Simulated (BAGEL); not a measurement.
**C6H12 (SMILES C=CCC(C)C): HF/STO-3G (density fitting with cc-pvqz-jkfit)**

Aim: the vertical ionisation energy of C6H12 at HF/STO-3G (density fitting with cc-pvqz-jkfit), from 2 runs. 

The calculation is run with BAGEL 1.2.2.

## Step 1: Starting point

The species is C6H12 (18 atoms), meant as a singlet with charge 0. SMILES: `C=CCC(C)C`. Geometry: relaxed at PBE0-D4/def2-TZVP. This is one conformer, not always the lowest.

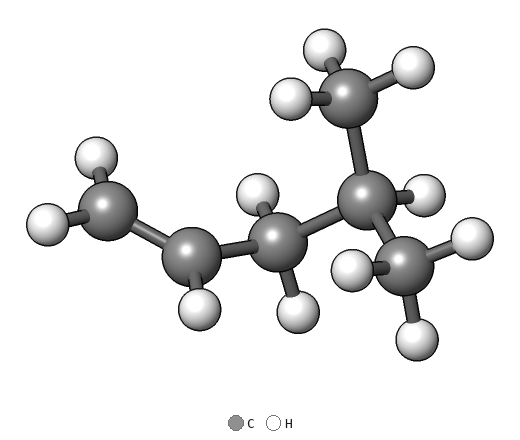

Viewed from a chosen angle; carbon grey, hydrogen white.

## Step 2: The energy at HF/STO-3G (density fitting with cc-pvqz-jkfit)

Contents of hf.json:

```json
{ "bagel": [

{
  "title": "molecule",
  "basis": "sto-3g",
  "df_basis": "cc-pvqz-jkfit",
  "angstrom": true,
  "geometry": [
    { "atom": "C", "xyz": [      -0.598400,       0.083620,       2.505530 ] },
    { "atom": "C", "xyz": [       0.304460,      -0.007190,       1.538850 ] },
    { "atom": "C", "xyz": [       0.262040,      -0.993910,       0.419860 ] },
    { "atom": "C", "xyz": [       0.104050,      -0.372110,      -0.976910 ] },
    { "atom": "C", "xyz": [       1.264560,       0.546320,      -1.333350 ] },
    { "atom": "C", "xyz": [      -1.228550,       0.346760,      -1.120500 ] },
    { "atom": "H", "xyz": [      -1.455280,      -0.582660,       2.542650 ] },
    { "atom": "H", "xyz": [      -0.514230,       0.820320,       3.296260 ] },
    { "atom": "H", "xyz": [       1.147120,       0.681370,       1.548820 ] },
    { "atom": "H", "xyz": [       1.189020,      -1.581000,       0.429080 ] },
    { "atom": "H", "xyz": [      -0.559950,      -1.696410,       0.592100 ] },
    { "atom": "H", "xyz": [       0.114000,      -1.209600,      -1.685410 ] },
    { "atom": "H", "xyz": [       1.275490,       1.437960,      -0.700570 ] },
    { "atom": "H", "xyz": [       2.226990,       0.040120,      -1.217930 ] },
    { "atom": "H", "xyz": [       1.186800,       0.884930,      -2.369440 ] },
    { "atom": "H", "xyz": [      -1.295770,       1.188000,      -0.425420 ] },
    { "atom": "H", "xyz": [      -2.066780,      -0.322850,      -0.909900 ] },
    { "atom": "H", "xyz": [      -1.355550,       0.736340,      -2.133740 ] }
  ]
},

{ "title": "hf" },

{ "title": "print", "file": "orbitals.molden", "orbitals": true }

]}
```

The run is started by

```sh
BAGEL_NUM_THREADS=1 BAGEL hf.json > hf.out
```

The log of the run:

```text
* using 1 threads per process

  ===============================================================
  ===============================================================

  *** Geometry ***

  { "atom" : "C", "xyz" : [     -1.130812,      0.158019,      4.734765 ] },
  { "atom" : "C", "xyz" : [      0.575346,     -0.013587,      2.908005 ] },
  { "atom" : "C", "xyz" : [      0.495184,     -1.878218,      0.793420 ] },
  { "atom" : "C", "xyz" : [      0.196626,     -0.703186,     -1.846092 ] },
  { "atom" : "C", "xyz" : [      2.389672,      1.032395,     -2.519666 ] },
  { "atom" : "C", "xyz" : [     -2.321623,      0.655281,     -2.117438 ] },
  { "atom" : "H", "xyz" : [     -2.750081,     -1.101068,      4.804912 ] },
  { "atom" : "H", "xyz" : [     -0.971754,      1.550180,      6.229029 ] },
  { "atom" : "H", "xyz" : [      2.167743,      1.287603,      2.926846 ] },
  { "atom" : "H", "xyz" : [      2.246922,     -2.987657,      0.810844 ] },
  { "atom" : "H", "xyz" : [     -1.058152,     -3.205750,      1.118907 ] },
  { "atom" : "H", "xyz" : [      0.215429,     -2.285813,     -3.184963 ] },
  { "atom" : "H", "xyz" : [      2.410327,      2.717351,     -1.323885 ] },
  { "atom" : "H", "xyz" : [      4.208401,      0.075816,     -2.301554 ] },
  { "atom" : "H", "xyz" : [      2.242727,      1.672275,     -4.477593 ] },
  { "atom" : "H", "xyz" : [     -2.448650,      2.244995,     -0.803927 ] },
  { "atom" : "H", "xyz" : [     -3.905648,     -0.610098,     -1.719462 ] },
  { "atom" : "H", "xyz" : [     -2.561618,      1.391481,     -4.032184 ] },

  Number of auxiliary basis functions:     1248

  Since a DF basis is specified, we compute 2- and 3-index integrals:
    o Being stored without compression. Storage requirement is 0.018 GB

  Number of basis functions:       42
  Number of electrons      :       48

    * METHOD: MOLECULE                             1.66

  *** RHF ***

  === Nuclear Repulsion ===
   241.5165375273

      * DIIS with orbital gradients will be used.

  === RHF iteration (sto-3g) ===
      0       -231.35685114          0.00660992           0.09
      1       -231.39359656          0.00184211           0.09
      2       -231.39603080          0.00063172           0.09
      3       -231.39624751          0.00009542           0.08
      4       -231.39625183          0.00000782           0.08
      5       -231.39625189          0.00000172           0.09
      6       -231.39625189          0.00000065           0.09
      7       -231.39625189          0.00000024           0.09
      8       -231.39625189          0.00000003           0.09
      9       -231.39625189          0.00000001           0.09
    * SCF iteration converged.

    * Permanent dipole moment:
           (   -0.044281,     0.033187,     0.099513) a.u.

    * METHOD: HF                                   1.08

    * METHOD: PRINT                                0.00

  ===============================================================
```

Wall time 2.9 s (1 thread of Intel Xeon 6975P-C (Granite Rapids), shared host); peak memory 0.16 GiB.

## Step 3: The doublet cation at the same level

Contents of input.json:

```json
{ "bagel": [

{
  "title": "molecule",
  "basis": "sto-3g",
  "df_basis": "cc-pvqz-jkfit",
  "angstrom": true,
  "geometry": [
    { "atom": "C", "xyz": [      -0.598400,       0.083620,       2.505530 ] },
    { "atom": "C", "xyz": [       0.304460,      -0.007190,       1.538850 ] },
    { "atom": "C", "xyz": [       0.262040,      -0.993910,       0.419860 ] },
    { "atom": "C", "xyz": [       0.104050,      -0.372110,      -0.976910 ] },
    { "atom": "C", "xyz": [       1.264560,       0.546320,      -1.333350 ] },
    { "atom": "C", "xyz": [      -1.228550,       0.346760,      -1.120500 ] },
    { "atom": "H", "xyz": [      -1.455280,      -0.582660,       2.542650 ] },
    { "atom": "H", "xyz": [      -0.514230,       0.820320,       3.296260 ] },
    { "atom": "H", "xyz": [       1.147120,       0.681370,       1.548820 ] },
    { "atom": "H", "xyz": [       1.189020,      -1.581000,       0.429080 ] },
    { "atom": "H", "xyz": [      -0.559950,      -1.696410,       0.592100 ] },
    { "atom": "H", "xyz": [       0.114000,      -1.209600,      -1.685410 ] },
    { "atom": "H", "xyz": [       1.275490,       1.437960,      -0.700570 ] },
    { "atom": "H", "xyz": [       2.226990,       0.040120,      -1.217930 ] },
    { "atom": "H", "xyz": [       1.186800,       0.884930,      -2.369440 ] },
    { "atom": "H", "xyz": [      -1.295770,       1.188000,      -0.425420 ] },
    { "atom": "H", "xyz": [      -2.066780,      -0.322850,      -0.909900 ] },
    { "atom": "H", "xyz": [      -1.355550,       0.736340,      -2.133740 ] }
  ]
},

{ "title": "uhf", "charge": 1, "nopen": 1 },

{ "title": "print", "file": "orbitals.molden", "orbitals": true }

]}
```

The run is started by

```sh
BAGEL_NUM_THREADS=1 BAGEL input.json > input.out
```

The log of the run:

```text
* using 1 threads per process

  ===============================================================
  ===============================================================

  *** Geometry ***

  { "atom" : "C", "xyz" : [     -1.130812,      0.158019,      4.734765 ] },
  { "atom" : "C", "xyz" : [      0.575346,     -0.013587,      2.908005 ] },
  { "atom" : "C", "xyz" : [      0.495184,     -1.878218,      0.793420 ] },
  { "atom" : "C", "xyz" : [      0.196626,     -0.703186,     -1.846092 ] },
  { "atom" : "C", "xyz" : [      2.389672,      1.032395,     -2.519666 ] },
  { "atom" : "C", "xyz" : [     -2.321623,      0.655281,     -2.117438 ] },
  { "atom" : "H", "xyz" : [     -2.750081,     -1.101068,      4.804912 ] },
  { "atom" : "H", "xyz" : [     -0.971754,      1.550180,      6.229029 ] },
  { "atom" : "H", "xyz" : [      2.167743,      1.287603,      2.926846 ] },
  { "atom" : "H", "xyz" : [      2.246922,     -2.987657,      0.810844 ] },
  { "atom" : "H", "xyz" : [     -1.058152,     -3.205750,      1.118907 ] },
  { "atom" : "H", "xyz" : [      0.215429,     -2.285813,     -3.184963 ] },
  { "atom" : "H", "xyz" : [      2.410327,      2.717351,     -1.323885 ] },
  { "atom" : "H", "xyz" : [      4.208401,      0.075816,     -2.301554 ] },
  { "atom" : "H", "xyz" : [      2.242727,      1.672275,     -4.477593 ] },
  { "atom" : "H", "xyz" : [     -2.448650,      2.244995,     -0.803927 ] },
  { "atom" : "H", "xyz" : [     -3.905648,     -0.610098,     -1.719462 ] },
  { "atom" : "H", "xyz" : [     -2.561618,      1.391481,     -4.032184 ] },

  Number of auxiliary basis functions:     1248

  Since a DF basis is specified, we compute 2- and 3-index integrals:
    o Being stored without compression. Storage requirement is 0.018 GB

  Number of basis functions:       42
  Number of electrons      :       48

    * METHOD: MOLECULE                             1.64

  *** Open-shell HF ***

  === Nuclear Repulsion ===
   241.5165375273

      * DIIS with orbital gradients will be used.

  === UHF iteration (sto-3g) ===
      0       -231.04939025          0.02047489           0.19
      1       -231.12984498          0.00440151           0.19
      2       -231.13488436          0.00159617           0.19
      3       -231.13596226          0.00069304           0.19
      4       -231.13629792          0.00032417           0.19
      5       -231.13639150          0.00008270           0.19
      6       -231.13639938          0.00004243           0.19
      7       -231.13640175          0.00001915           0.19
      8       -231.13640235          0.00000664           0.23
      9       -231.13640242          0.00000179           0.26
     10       -231.13640242          0.00000060           0.26
     11       -231.13640243          0.00000033           0.26
     12       -231.13640243          0.00000016           0.26
     13       -231.13640243          0.00000006           0.25
     14       -231.13640243          0.00000003           0.21
     15       -231.13640243          0.00000001           0.19
     16       -231.13640243          0.00000001           0.19
    * SCF iteration converged.

    * S^2 (UHF) is 0.7546

    * Permanent dipole moment:
           (    0.101283,     0.086735,    -2.604409) a.u.

    * METHOD: UHF                                  3.82

    * METHOD: PRINT                                0.00

  ===============================================================
```

Run time: 5.7 s. Hardware: 1 thread of Intel Xeon 6975P-C (Granite Rapids), shared host; peak memory 0.16 GiB.

## Step 4: Summary of results

Level: HF/STO-3G (density fitting with cc-pvqz-jkfit).

```
                                          quantity          value
                       singlet C6H12: total energy  -231.39625 Eh
                      singlet C6H12: dipole moment         0.29 D
                        singlet C6H12: HOMO energy       -8.30 eV
                        singlet C6H12: LUMO energy        8.81 eV
                      singlet C6H12: HOMO–LUMO gap       17.11 eV
                      doublet cation: total energy  -231.13640 Eh
                              doublet cation: ⟨S²⟩          0.755
vertical ionisation energy (to the doublet cation)       7.071 eV
```

In words: The vertical ionisation energy comes to 7.07 eV (682 kJ/mol). The negative HOMO energy of the first species, 8.30 eV, lies 1.23 eV above that difference. In a minimal basis such a difference can be off by several eV, whatever the method.
